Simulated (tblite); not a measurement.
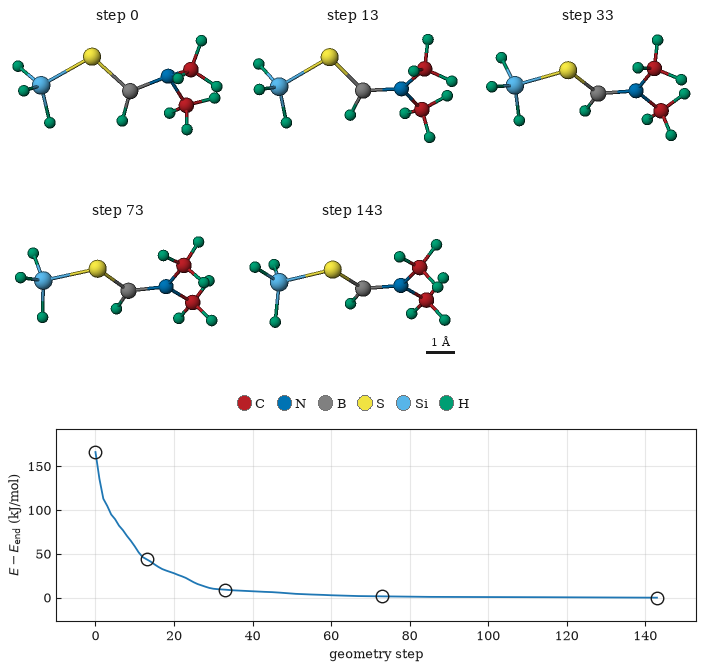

Frames of a relaxation of C2H10BNSSi, marked on the history of the run. The picture is a ball-and-stick view, seen from a free direction.

The calculation used GFN2-xTB geometry optimisation, gas phase (tblite). 

Q: Describe the path.

A: The largest move after the best rigid fit is that of an H atom, 1.01 Å. Largest moves by element: H 1.01 Å, S 0.92 Å, N 0.55 Å, B 0.37 Å, Si 0.29 Å, C 0.26 Å. Near-neighbour distances that change, for instance: B–N 1.535 → 1.382 Å, B–S 1.893 → 1.814 Å, C–H 1.130 → 1.094 Å, H–Si 1.487 → 1.459 Å. Among the angles between lasting bonds that change: C–N–B 106.3° → 123.2°, C–N–B 111.3° → 124.9°, H–Si–H 106.1° → 112.3°. Among other motions, groups turn about S–Si by about 70°. After 143 geometry steps the energy has fallen by 166.3 kJ/mol. From step 0 to 13: the N atom moves most (0.55 Å), energy −122.4 kJ/mol. From step 13 to 33: the S atom moves most (0.67 Å), energy −34.7 kJ/mol. From step 33 to 73: an H atom moves most (0.53 Å), energy −7.71 kJ/mol. From step 73 to 143: an H atom moves most (0.56 Å), energy −1.43 kJ/mol.

```csv
step,"E − E(0), kJ/mol"
0,0.00
1,-30.44
2,-53.28
3,-61.50
4,-71.27
5,-76.70
6,-84.09
7,-89.27
8,-95.67
9,-101.31
10,-107.63
17,-133.59
24,-146.12
31,-156.54
38,-158.57
45,-159.96
52,-162.12
59,-163.37
66,-164.37
73,-164.85
80,-165.23
87,-165.41
94,-165.54
101,-165.60
108,-165.66
115,-165.79
122,-165.99
129,-166.04
136,-166.14
143,-166.28
```

The GFN2-xTB geometry optimisation behind this (16 atoms in its input) took 0.78 s of wall time on one thread of Arm Neoverse V2, with a peak memory of 0.18 GiB. The host was shared with other jobs, which can slow a run.
